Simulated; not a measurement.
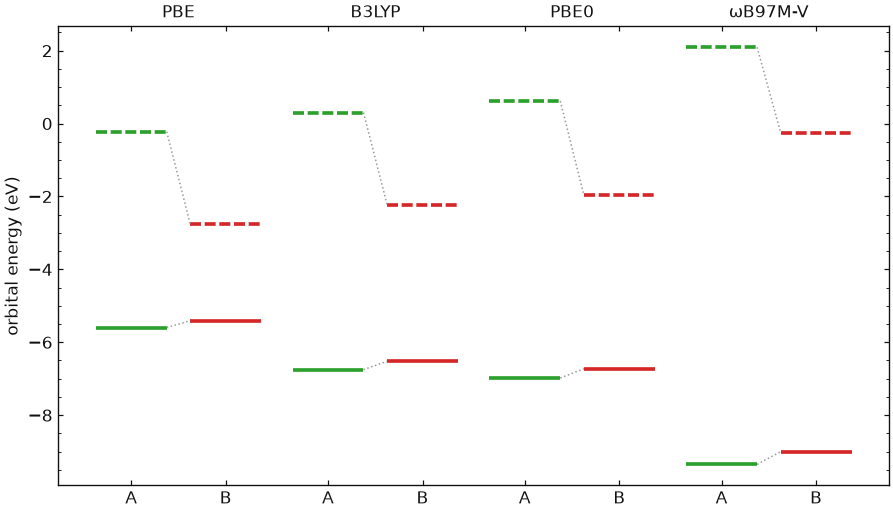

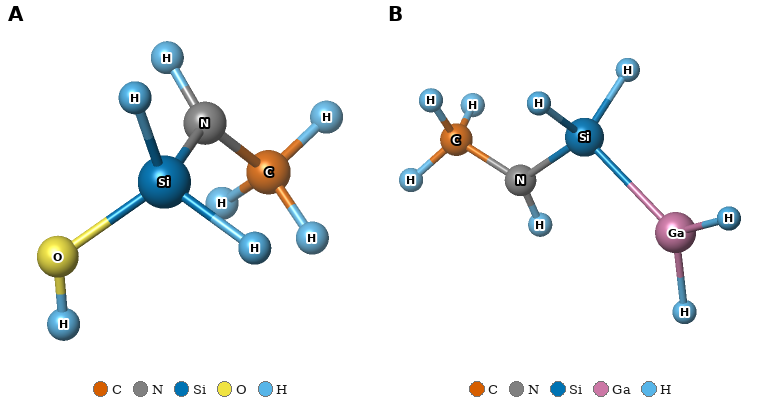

One change: A, CH₇NOSi (SMILES CN[SiH2]O), becomes B, CH₈GaNSi (SMILES CN[SiH2][GaH2]). OH on Si is replaced by GaH₂. HOMO (solid) and LUMO (dashed) computed in def2-TZVPP at PBE0-D4/def2-TZVP geometries, both minima by their frequencies, gas phase. Empty levels above zero depend strongly on the basis.

**What does the change do to HOMO and LUMO?**

PBE: the HOMO rises by 0.19 eV, the LUMO falls by 2.54 eV, and the separation goes from 5.37 to 2.64 eV. B3LYP: the HOMO rises by 0.23 eV, the LUMO falls by 2.53 eV, and the separation goes from 7.05 to 4.30 eV. PBE0: the HOMO rises by 0.26 eV, the LUMO falls by 2.59 eV, and the separation goes from 7.60 to 4.76 eV. ωB97M-V: the HOMO rises by 0.35 eV, the LUMO falls by 2.34 eV, and the separation goes from 11.44 to 8.75 eV.

**Do the functionals agree on the effect?**

They agree on the direction for both levels; the HOMO shift lies between 0.19 and 0.35 eV and the LUMO shift between −2.59 and −2.34 eV, while the separations themselves differ by up to 6.1 eV between functionals.

Note: one conformer of each flexible molecule.
